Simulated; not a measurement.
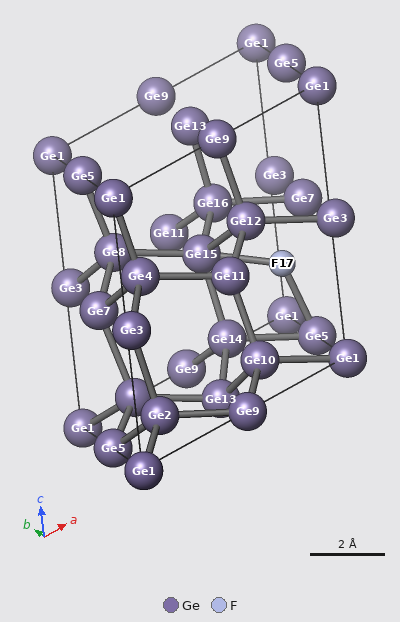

**Figure 1.** The structure as given in the input (ball-and-stick view of the cell of the calculation, seen slightly off an axis; atoms are numbered from 1 in the order of the input). An atom can appear more than once, as a periodic image.

## Run report: Ge$_{16}$F, molecular dynamics (part 1 of 5)

The run: molecular dynamics of Ge$_{16}$F (defect cell, 17 atoms in the cell). Method and program: DFT LDA, scalar-relativistic, plane waves, PAW, no spin polarisation.

One setting was made poor on purpose. It belongs to a series of runs on one base structure; here: dynamics from the last frame of the run before. Figures and captions count atoms from 1; the log counts them from 0 in places.

Input
```yaml
accuracy: low
crystal:
  lattice:
    - [0.0, 5.66, 5.66]
    - [5.66, 0.0, 5.66]
    - [5.66, 5.66, 0.0]
  atoms:
    - { symbol: Ge, position: [0.00855994, 0.00938793, -0.01093769] }
    - { symbol: Ge, position: [0.14078382, 0.12374597, 0.11936145] }
    - { symbol: Ge, position: [0.01936209, -0.01193359, 0.50262366] }
    - { symbol: Ge, position: [0.12884749, 0.14823001, 0.63060749] }
    - { symbol: Ge, position: [0.0028775, 0.48860169, -0.0002892] }
    - { symbol: Ge, position: [0.15536914, 0.59893044, 0.10539908] }
    - { symbol: Ge, position: [0.0125575, 0.50393148, 0.49769349] }
    - { symbol: Ge, position: [0.13970593, 0.61630595, 0.64133242] }
    - { symbol: Ge, position: [0.50991494, -0.02379331, 0.00497418] }
    - { symbol: Ge, position: [0.62787272, 0.10742836, 0.12456057] }
    - { symbol: Ge, position: [0.5116472, 0.0219183, 0.49451296] }
    - { symbol: Ge, position: [0.63684079, 0.112841, 0.63057921] }
    - { symbol: Ge, position: [0.52365563, 0.47836955, -0.03227788] }
    - { symbol: Ge, position: [0.61785574, 0.60971407, 0.12808369] }
    - { symbol: Ge, position: [0.51651716, 0.50939496, 0.49738025] }
    - { symbol: Ge, position: [0.63096138, 0.64586707, 0.61480603] }
    - { symbol: F, position: [-0.15131726, 0.36837382, 0.34701403] }
basis:
  ecutwfc: 420.0
kpoints:
  mp_grid: { grid: [2, 2, 2] }
hamiltonian:
  xc: lda
scf:
  occupations: { method: fermi_dirac, width: 0.15 }
  lower_state_search: "off"
  max_iter: 68
md:
  timestep: 12.0
  n_steps: 190
  ensemble: nvt_langevin
  temperature: 840.0
  initial_velocities: maxwell_boltzmann
  seed: 983331
  friction: 0.05
```

Launched with:
```bash
dft run input.yaml --threads 2 --pin off --max-ram 5120MiB --backend cpu --events-out ev --progress --plain --runs-dir out
```

The program's output
```
Warning: md: disabling space-group detection — thermal motion breaks the input geometry's symmetry, so no spatial operation reduces the k-mesh or symmetrises the density; time reversal is kept, so that k and −k are solved as one point where they differ and the mesh holds both, and exact exchange and, on two spinor components, a DFT+U term hold to it where the run has them: on two components no moment then forms, and a state that bears one, which a typed moment (crystal.atoms[].spin; refused beside efield: under a hybrid functional) reaches, can lie lower, under hf by electronvolts; crystal.symmetry.detect: false (a key that needs symmetry detection or time reversal refuses this as the deck is read) with time_reversal: false beside it drops time reversal too
band count auto-derived: 142 (N_el = 231.0; filled up to band 116; 139 by the electrons, moments and atoms)
Engine: dft, x86_64-unknown-linux-gnu
Pseudopotentials: kind: paw
Pseudopotential: Ge, paw, valence charge 14, recommended cutoff 420 eV (normal), Ge.paw
Pseudopotential: F, paw, valence charge 7, recommended cutoff 420 eV (normal), F.paw
Functional definition: SPW92
  exchange = slater_x
  correlation = pw_c
Crystal: 17 atoms, lattice volume = 362.643 Å³
Basis set: ecut = 420 eV, 7119 PW (Γ)
Bands: 142, of which v1, the nominal top of the filled ones, is band 116 counted from 1 (115 counted from 0)
Symmetry: 1 space group operations
k-points: 8
Non-local potential: Ge, projectors of the file, l = 0: 2, l = 1: 2, l = 2: 3, l = 3: 1
Non-local potential: F, projectors of the file, l = 0: 2, l = 1: 2, l = 2: 1
PAW form: soft (Blöchl's): semilocal exchange-correlation on the pseudo side does not see the compensation charge
PAW frozen core: Ge, regenerated for the run's functional, and the local potential with it (the file was generated under x = pbe(κ = 0.804, μ = 0.2195149727645171), c = pbe(β = 0.06672455060314922))
PAW frozen core: F, regenerated for the run's functional, and the local potential with it (the file was generated under x = pbe(κ = 0.804, μ = 0.2195149727645171), c = pbe(β = 0.06672455060314922))
PAW one-centre angular grid: Ge, 590 points (default); XC on 64 Gauss nodes
PAW one-centre angular grid: F, 110 points (default); XC on 64 Gauss nodes
Initial density: superposition of atomic densities (neutral atoms: chi_scale 0, normalization atom), corrected by the library's trained network
Initial wavefunctions: pseudopotential atomic-orbital guess
Functional: x = slater, c = lda
SCF iter   1: F=—  HF=-68241.440475 eV  |F-HF|=—  |Δ(HF+E_count)|=         —  Δρ=8.65e-3  dr2=2.51e-1  ethr=1.77e-3  ⟨swp⟩=5.9  Hψ=4005  notcnv=0  defer=1
preconditioner: auto → LDOS  [metal: Δε(μ)=0.084 eV  Ē_g=22.574 eV  σ=0.150 eV  W_gap=0.14  n_scr=112 (ndim 8)  ℏωp=29.6 eV  f_vac=0.069  D(μ)=4.54/eV (n_scr^D=14)  β→1.0]
SCF iter   2: F=—  HF=-68241.378326 eV  |F-HF|=—  |Δ(HF+E_count)|=   6.21e-2  Δρ=2.35e-3  dr2=3.05e-2  ethr=1.08e-4  ⟨swp⟩=2.0  Hψ=1622  notcnv=0  defer=4
SCF iter   3: F=—  HF=-68241.372830 eV  |F-HF|=—  |Δ(HF+E_count)|=   5.50e-3  Δρ=1.66e-3  dr2=1.33e-2  ethr=1.32e-5  ⟨swp⟩=2.0  Hψ=1953  notcnv=0  defer=4
SCF iter   4: F=—  HF=-68241.369036 eV  |F-HF|=—  |Δ(HF+E_count)|=   3.79e-3  Δρ=7.49e-4  dr2=1.60e-3  ethr=5.76e-6  ⟨swp⟩=3.0  Hψ=2217  notcnv=0  defer=4
SCF iter   5: F=—  HF=-68241.368640 eV  |F-HF|=—  |Δ(HF+E_count)|=   3.95e-4  Δρ=1.78e-4  dr2=1.52e-4  ethr=6.91e-7  ⟨swp⟩=2.0  Hψ=1349  notcnv=0  defer=4
SCF iter   6: F=—  HF=-68241.368596 eV  |F-HF|=—  |Δ(HF+E_count)|=   4.41e-5  Δρ=3.23e-5  dr2=5.16e-6  ethr=6.58e-8  ⟨swp⟩=2.0  Hψ=1990  notcnv=0  defer=4
SCF iter   7: F=—  HF=-68241.368555 eV  |F-HF|=—  |Δ(HF+E_count)|=   4.11e-5  Δρ=9.04e-6  dr2=4.33e-7  ethr=2.24e-9  ⟨swp⟩=2.0  Hψ=2066  notcnv=0  defer=3
SCF iter   8: F=—  HF=-68241.368555 eV  |F-HF|=—  |Δ(HF+E_count)|=   8.63e-8  Δρ=1.85e-6  dr2=1.81e-8  ethr=1.88e-10  ⟨swp⟩=2.0  Hψ=2008  notcnv=0  defer=3
SCF iter   9: F=-68241.368555 eV  HF=-68241.368555 eV  |F-HF|=6.69e-10  |Δ(HF+E_count)|=   3.49e-9  Δρ=5.03e-7  dr2=1.01e-9  ethr=7.36e-12  ⟨swp⟩=4.0  Hψ=3252  notcnv=0
SCF 1 converged in 9 iterations: F = -68241.368555 eV  dr2 = 1.01e-9
  greatest PAW one-centre occupation: 0.999 electrons in one spin orbital (limit 2), on the Ge atom at site 14 (counted from 0), in its partial waves of l = 2
md step     0: t =     0.00 fs  T =   790.6 K  F+E_penalty+E_count = -68241.36855510 eV  E_kin = 1.737254 eV  (9 SCF iters)
Initial density: handed on by an earlier stage of this run
Initial wavefunctions: those handed on with the density
iter 1 solved again at ethr=1.42e-4 eV; its pass at ethr=3.10e-3 eV (dr2=3.29e-1 eV) is discarded
SCF iter   1: F=—  HF=-68241.174270 eV  |F-HF|=—  |Δ(HF+E_count)|=         —  Δρ=9.80e-3  dr2=3.29e-1  ethr=1.42e-4  ⟨swp⟩=1.2  Hψ=6578  notcnv=0
preconditioner: auto → LDOS  [metal: Δε(μ)=0.101 eV  Ē_g=22.578 eV  σ=0.150 eV  W_gap=0.17  n_scr=112 (ndim 8)  ℏωp=29.6 eV  f_vac=0.067  D(μ)=4.66/eV (n_scr^D=14)  β→1.0]
SCF iter   2: F=—  HF=-68241.112301 eV  |F-HF|=—  |Δ(HF+E_count)|=   6.20e-2  Δρ=5.21e-3  dr2=1.56e-1  ethr=1.42e-4  ⟨swp⟩=3.0  Hψ=2168  notcnv=0
SCF iter   3: F=—  HF=-68241.060856 eV  |F-HF|=—  |Δ(HF+E_count)|=   5.14e-2  Δρ=8.65e-4  dr2=6.71e-3  ethr=6.73e-5  ⟨swp⟩=2.0  Hψ=1578  notcnv=0  defer=1
SCF iter   4: F=—  HF=-68241.059199 eV  |F-HF|=—  |Δ(HF+E_count)|=   1.66e-3  Δρ=2.29e-4  dr2=1.93e-4  ethr=2.91e-6  ⟨swp⟩=3.0  Hψ=2300  notcnv=0  defer=1
SCF iter   5: F=—  HF=-68241.059162 eV  |F-HF|=—  |Δ(HF+E_count)|=   3.79e-5  Δρ=6.30e-5  dr2=1.96e-5  ethr=8.36e-8  ⟨swp⟩=2.6  Hψ=2288  notcnv=0  defer=1
SCF iter   6: F=—  HF=-68241.059119 eV  |F-HF|=—  |Δ(HF+E_count)|=   4.31e-5  Δρ=1.84e-5  dr2=1.27e-6  ethr=8.49e-9  ⟨swp⟩=2.8  Hψ=2192  notcnv=0  defer=1
SCF iter   7: F=—  HF=-68241.059118 eV  |F-HF|=—  |Δ(HF+E_count)|=   8.97e-8  Δρ=5.99e-6  dr2=1.52e-7  ethr=5.51e-10  ⟨swp⟩=2.6  Hψ=1900  notcnv=0  defer=1
SCF iter   8: F=-68241.059118 eV  HF=-68241.059118 eV  |F-HF|=7.03e-9  |Δ(HF+E_count)|=   3.68e-8  Δρ=1.46e-6  dr2=8.86e-9  ethr=7.36e-12  ⟨swp⟩=2.8  Hψ=4124  notcnv=0
SCF 2 converged in 8 iterations: F = -68241.059118 eV  dr2 = 8.86e-9
md step     1: t =    12.00 fs  T =   713.8 K  F+E_penalty+E_count = -68241.05911837 eV  E_kin = 1.568574 eV  (8 SCF iters)
[... from here on the SCF iterations and repeated set-up lines of each step are left out, up to the last step ...]
md step     2: t =    24.00 fs  T =   820.3 K  F+E_penalty+E_count = -68240.75426668 eV  E_kin = 1.802564 eV  (8 SCF iters)
md step     3: t =    36.00 fs  T =   858.8 K  F+E_penalty+E_count = -68240.83518216 eV  E_kin = 1.887082 eV  (9 SCF iters)
md step     4: t =    48.00 fs  T =   721.2 K  F+E_penalty+E_count = -68241.21227698 eV  E_kin = 1.584705 eV  (9 SCF iters)
md step     5: t =    60.00 fs  T =   932.1 K  F+E_penalty+E_count = -68241.40857687 eV  E_kin = 2.048289 eV  (8 SCF iters)
md step     6: t =    72.00 fs  T =   868.4 K  F+E_penalty+E_count = -68241.13069777 eV  E_kin = 1.908306 eV  (8 SCF iters)
md step     7: t =    84.00 fs  T =   676.3 K  F+E_penalty+E_count = -68240.83984323 eV  E_kin = 1.486106 eV  (7 SCF iters)
md step     8: t =    96.00 fs  T =   929.8 K  F+E_penalty+E_count = -68240.68876856 eV  E_kin = 2.043128 eV  (8 SCF iters)
md step     9: t =   108.00 fs  T =  1079.8 K  F+E_penalty+E_count = -68240.55258282 eV  E_kin = 2.372776 eV  (8 SCF iters)
md step    10: t =   120.00 fs  T =   697.2 K  F+E_penalty+E_count = -68240.44856600 eV  E_kin = 1.532110 eV  (8 SCF iters)
md step    11: t =   132.00 fs  T =   670.4 K  F+E_penalty+E_count = -68240.43480225 eV  E_kin = 1.473149 eV  (8 SCF iters)
md step    12: t =   144.00 fs  T =   575.4 K  F+E_penalty+E_count = -68240.61797273 eV  E_kin = 1.264419 eV  (8 SCF iters)
md step    13: t =   156.00 fs  T =   554.3 K  F+E_penalty+E_count = -68240.85316182 eV  E_kin = 1.218037 eV  (8 SCF iters)
md step    14: t =   168.00 fs  T =   962.9 K  F+E_penalty+E_count = -68241.04208502 eV  E_kin = 2.115902 eV  (8 SCF iters)
md step    15: t =   180.00 fs  T =   697.4 K  F+E_penalty+E_count = -68241.07443299 eV  E_kin = 1.532407 eV  (8 SCF iters)
md step    16: t =   192.00 fs  T =   491.4 K  F+E_penalty+E_count = -68240.97798205 eV  E_kin = 1.079735 eV  (8 SCF iters)
md step    17: t =   204.00 fs  T =   655.7 K  F+E_penalty+E_count = -68240.95177319 eV  E_kin = 1.440807 eV  (8 SCF iters)
md step    18: t =   216.00 fs  T =   878.8 K  F+E_penalty+E_count = -68241.02638670 eV  E_kin = 1.931159 eV  (8 SCF iters)
md step    19: t =   228.00 fs  T =   866.4 K  F+E_penalty+E_count = -68240.83050548 eV  E_kin = 1.903760 eV  (8 SCF iters)
md step    20: t =   240.00 fs  T =   727.7 K  F+E_penalty+E_count = -68240.41060210 eV  E_kin = 1.599047 eV  (8 SCF iters)
md step    21: t =   252.00 fs  T =   891.4 K  F+E_penalty+E_count = -68240.24602977 eV  E_kin = 1.958796 eV  (8 SCF iters)
md step    22: t =   264.00 fs  T =   831.1 K  F+E_penalty+E_count = -68240.41342468 eV  E_kin = 1.826218 eV  (8 SCF iters)
md step    23: t =   276.00 fs  T =   665.6 K  F+E_penalty+E_count = -68240.55679586 eV  E_kin = 1.462529 eV  (8 SCF iters)
md step    24: t =   288.00 fs  T =   626.0 K  F+E_penalty+E_count = -68240.66815517 eV  E_kin = 1.375599 eV  (8 SCF iters)
md step    25: t =   300.00 fs  T =   749.3 K  F+E_penalty+E_count = -68240.61919927 eV  E_kin = 1.646580 eV  (8 SCF iters)
md step    26: t =   312.00 fs  T =   720.9 K  F+E_penalty+E_count = -68240.54012423 eV  E_kin = 1.584093 eV  (8 SCF iters)
md step    27: t =   324.00 fs  T =   815.4 K  F+E_penalty+E_count = -68240.64567193 eV  E_kin = 1.791746 eV  (8 SCF iters)
md step    28: t =   336.00 fs  T =   843.2 K  F+E_penalty+E_count = -68240.65284154 eV  E_kin = 1.852779 eV  (9 SCF iters)
md step    29: t =   348.00 fs  T =   929.6 K  F+E_penalty+E_count = -68241.08856161 eV  E_kin = 2.042637 eV  (8 SCF iters)
md step    30: t =   360.00 fs  T =   948.5 K  F+E_penalty+E_count = -68241.14180808 eV  E_kin = 2.084232 eV  (10 SCF iters)
md step    31: t =   372.00 fs  T =   807.3 K  F+E_penalty+E_count = -68240.73700951 eV  E_kin = 1.773908 eV  (9 SCF iters)
md step    32: t =   384.00 fs  T =   778.3 K  F+E_penalty+E_count = -68240.58605146 eV  E_kin = 1.710303 eV  (10 SCF iters)
md step    33: t =   396.00 fs  T =   915.2 K  F+E_penalty+E_count = -68240.58773710 eV  E_kin = 2.011101 eV  (9 SCF iters)
md step    34: t =   408.00 fs  T =  1082.9 K  F+E_penalty+E_count = -68240.38095926 eV  E_kin = 2.379639 eV  (8 SCF iters)
md step    35: t =   420.00 fs  T =   941.3 K  F+E_penalty+E_count = -68240.06869878 eV  E_kin = 2.068490 eV  (8 SCF iters)
md step    36: t =   432.00 fs  T =   825.1 K  F+E_penalty+E_count = -68239.91186847 eV  E_kin = 1.813180 eV  (8 SCF iters)
md step    37: t =   444.00 fs  T =   796.7 K  F+E_penalty+E_count = -68240.08596890 eV  E_kin = 1.750647 eV  (8 SCF iters)
md step    38: t =   456.00 fs  T =   852.3 K  F+E_penalty+E_count = -68240.31473862 eV  E_kin = 1.872962 eV  (9 SCF iters)
md step    39: t =   468.00 fs  T =   773.5 K  F+E_penalty+E_count = -68240.37843690 eV  E_kin = 1.699727 eV  (8 SCF iters)
md step    40: t =   480.00 fs  T =   639.7 K  F+E_penalty+E_count = -68240.41006738 eV  E_kin = 1.405686 eV  (8 SCF iters)
md step    41: t =   492.00 fs  T =   666.6 K  F+E_penalty+E_count = -68240.40833760 eV  E_kin = 1.464882 eV  (8 SCF iters)
md step    42: t =   504.00 fs  T =   824.8 K  F+E_penalty+E_count = -68240.46174710 eV  E_kin = 1.812510 eV  (8 SCF iters)
md step    43: t =   516.00 fs  T =   836.8 K  F+E_penalty+E_count = -68240.57236557 eV  E_kin = 1.838847 eV  (8 SCF iters)
md step    44: t =   528.00 fs  T =   759.7 K  F+E_penalty+E_count = -68240.44311011 eV  E_kin = 1.669296 eV  (9 SCF iters)
md step    45: t =   540.00 fs  T =   634.9 K  F+E_penalty+E_count = -68240.12055043 eV  E_kin = 1.395178 eV  (7 SCF iters)
md step    46: t =   552.00 fs  T =   961.6 K  F+E_penalty+E_count = -68239.99524554 eV  E_kin = 2.113022 eV  (8 SCF iters)
md step    47: t =   564.00 fs  T =   917.4 K  F+E_penalty+E_count = -68240.00069579 eV  E_kin = 2.015932 eV  (8 SCF iters)
md step    48: t =   576.00 fs  T =   743.2 K  F+E_penalty+E_count = -68239.87793884 eV  E_kin = 1.633168 eV  (8 SCF iters)
md step    49: t =   588.00 fs  T =   566.3 K  F+E_penalty+E_count = -68239.81901426 eV  E_kin = 1.244400 eV  (8 SCF iters)
md step    50: t =   600.00 fs  T =  1229.4 K  F+E_penalty+E_count = -68240.21289151 eV  E_kin = 2.701575 eV  (8 SCF iters)
md step    51: t =   612.00 fs  T =  1136.2 K  F+E_penalty+E_count = -68240.43699090 eV  E_kin = 2.496693 eV  (9 SCF iters)
md step    52: t =   624.00 fs  T =   700.4 K  F+E_penalty+E_count = -68240.21628827 eV  E_kin = 1.539074 eV  (9 SCF iters)
md step    53: t =   636.00 fs  T =  1100.2 K  F+E_penalty+E_count = -68240.09597827 eV  E_kin = 2.417656 eV  (8 SCF iters)
md step    54: t =   648.00 fs  T =   833.4 K  F+E_penalty+E_count = -68240.03421948 eV  E_kin = 1.831368 eV  (9 SCF iters)
md step    55: t =   660.00 fs  T =   684.8 K  F+E_penalty+E_count = -68240.10009067 eV  E_kin = 1.504729 eV  (8 SCF iters)
md step    56: t =   672.00 fs  T =   847.9 K  F+E_penalty+E_count = -68240.21518771 eV  E_kin = 1.863235 eV  (9 SCF iters)
md step    57: t =   684.00 fs  T =   667.3 K  F+E_penalty+E_count = -68240.10451629 eV  E_kin = 1.466335 eV  (8 SCF iters)
md step    58: t =   696.00 fs  T =   735.9 K  F+E_penalty+E_count = -68240.03086265 eV  E_kin = 1.617089 eV  (7 SCF iters)
md step    59: t =   708.00 fs  T =  1256.8 K  F+E_penalty+E_count = -68240.07880820 eV  E_kin = 2.761636 eV  (8 SCF iters)
md step    60: t =   720.00 fs  T =   697.5 K  F+E_penalty+E_count = -68240.04521611 eV  E_kin = 1.532594 eV  (8 SCF iters)
md step    61: t =   732.00 fs  T =   994.7 K  F+E_penalty+E_count = -68240.28559405 eV  E_kin = 2.185761 eV  (8 SCF iters)
md step    62: t =   744.00 fs  T =   756.0 K  F+E_penalty+E_count = -68240.23920917 eV  E_kin = 1.661191 eV  (8 SCF iters)
md step    63: t =   756.00 fs  T =   660.6 K  F+E_penalty+E_count = -68240.11920341 eV  E_kin = 1.451559 eV  (8 SCF iters)
md step    64: t =   768.00 fs  T =  1006.7 K  F+E_penalty+E_count = -68240.08414802 eV  E_kin = 2.212163 eV  (8 SCF iters)
md step    65: t =   780.00 fs  T =   845.2 K  F+E_penalty+E_count = -68239.98903773 eV  E_kin = 1.857324 eV  (8 SCF iters)
md step    66: t =   792.00 fs  T =   785.0 K  F+E_penalty+E_count = -68240.05489895 eV  E_kin = 1.724930 eV  (8 SCF iters)
md step    67: t =   804.00 fs  T =   768.8 K  F+E_penalty+E_count = -68240.21109915 eV  E_kin = 1.689352 eV  (8 SCF iters)
md step    68: t =   816.00 fs  T =  1107.4 K  F+E_penalty+E_count = -68240.35105008 eV  E_kin = 2.433467 eV  (8 SCF iters)
md step    69: t =   828.00 fs  T =   695.5 K  F+E_penalty+E_count = -68240.38047746 eV  E_kin = 1.528401 eV  (8 SCF iters)
md step    70: t =   840.00 fs  T =   878.3 K  F+E_penalty+E_count = -68240.33065074 eV  E_kin = 1.930102 eV  (9 SCF iters)
md step    71: t =   852.00 fs  T =   736.6 K  F+E_penalty+E_count = -68240.33125276 eV  E_kin = 1.618710 eV  (8 SCF iters)
md step    72: t =   864.00 fs  T =   829.2 K  F+E_penalty+E_count = -68240.37371867 eV  E_kin = 1.822165 eV  (8 SCF iters)
md step    73: t =   876.00 fs  T =   914.7 K  F+E_penalty+E_count = -68240.27852076 eV  E_kin = 2.010054 eV  (9 SCF iters)
md step    74: t =   888.00 fs  T =   664.7 K  F+E_penalty+E_count = -68240.17195559 eV  E_kin = 1.460601 eV  (8 SCF iters)
md step    75: t =   900.00 fs  T =   617.6 K  F+E_penalty+E_count = -68240.12760132 eV  E_kin = 1.357064 eV  (8 SCF iters)
md step    76: t =   912.00 fs  T =   504.8 K  F+E_penalty+E_count = -68240.18560723 eV  E_kin = 1.109291 eV  (9 SCF iters)
md step    77: t =   924.00 fs  T =   675.7 K  F+E_penalty+E_count = -68240.25410423 eV  E_kin = 1.484687 eV  (8 SCF iters)
md step    78: t =   936.00 fs  T =   824.2 K  F+E_penalty+E_count = -68240.28086869 eV  E_kin = 1.811116 eV  (9 SCF iters)
md step    79: t =   948.00 fs  T =   751.3 K  F+E_penalty+E_count = -68240.30692511 eV  E_kin = 1.650920 eV  (9 SCF iters)
md step    80: t =   960.00 fs  T =   798.1 K  F+E_penalty+E_count = -68240.30650043 eV  E_kin = 1.753705 eV  (8 SCF iters)
```

Run time: the LDA dynamics run behind this (17 atoms in its input) needed 40 min on 2 threads of Intel Xeon Platinum 8259CL (Skylake/Cascade Lake), with a peak memory of 1.3 GiB. The host was shared, so the time is rough. The program was a development build.
